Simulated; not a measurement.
```cif
data_structure
_symmetry_space_group_name_H-M 'P 1'
_symmetry_Int_Tables_number 1
_cell_length_a 11.9819
_cell_length_b 3.7984
_cell_length_c 4.8417
_cell_angle_alpha 90.000
_cell_angle_beta 99.638
_cell_angle_gamma 90.000
_cell_volume 217.25
loop_
_atom_site_label
_atom_site_type_symbol
_atom_site_fract_x
_atom_site_fract_y
_atom_site_fract_z
_atom_site_occupancy
Co1 Co 0.30489 0.50000 0.17679 1
Co2 Co 0.80489 0.00000 0.17679 1
Co3 Co 0.19511 0.00000 0.82321 1
Co4 Co 0.69511 0.50000 0.82321 1
Ge1 Ge 0.18504 0.00000 0.31612 1
Ge2 Ge 0.68504 0.50000 0.31612 1
Ge3 Ge 0.31496 0.50000 0.68388 1
Ge4 Ge 0.81496 0.00000 0.68388 1
Ge5 Ge 0.42709 0.00000 0.21651 1
Ge6 Ge 0.92709 0.50000 0.21651 1
Ge7 Ge 0.07291 0.50000 0.78349 1
Ge8 Ge 0.57291 0.00000 0.78349 1
Fe1 Fe 0.00000 0.00000 0.50000 1
Fe2 Fe 0.50000 0.50000 0.50000 1
Co5 Co 0.00000 0.00000 0.00000 1
Co6 Co 0.50000 0.50000 0.00000 1
```

Space group C2/m; a structure generated by program, which may or may not match a known phase; computed pressure about −12 GPa in this cell; spin-polarised.

Level of theory: DFT LDA, scalar-relativistic, plane waves, PAW.

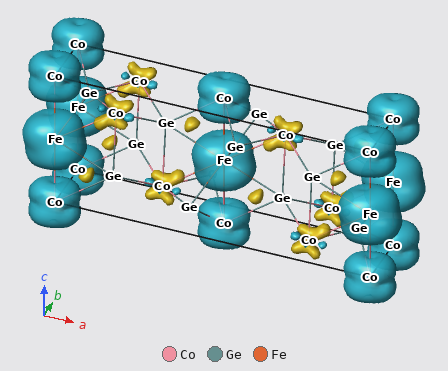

FeCo3Ge4. Isosurfaces of the spin density at +0.01 (yellow) and −0.01 e/Å³ (cyan), seen slightly off an axis. Sticks mark near contacts.

Q: Which atoms carry the moments, and with what signs?

A: The largest spin moments sit on Fe: −1.2 μB (×2); Co: −0.5 μB (×2) in one cell of 16 atoms: parallel main moments (a ferromagnetic arrangement) in this solution. The cell of the calculation (8 atoms) carries 1.6 μB of net spin moment.

Time and hardware: a run of the LDA single point behind this (8 atoms in its input) needed 9.6 min on 4 threads of Arm Neoverse N1, with a peak memory of 2.9 GiB. The command was `dft run input.yaml --threads 4 --pin off --max-ram 8192MiB --backend cpu --events-out ev --progress --plain --runs-dir out`. The host was shared with other jobs. The program was a development build.
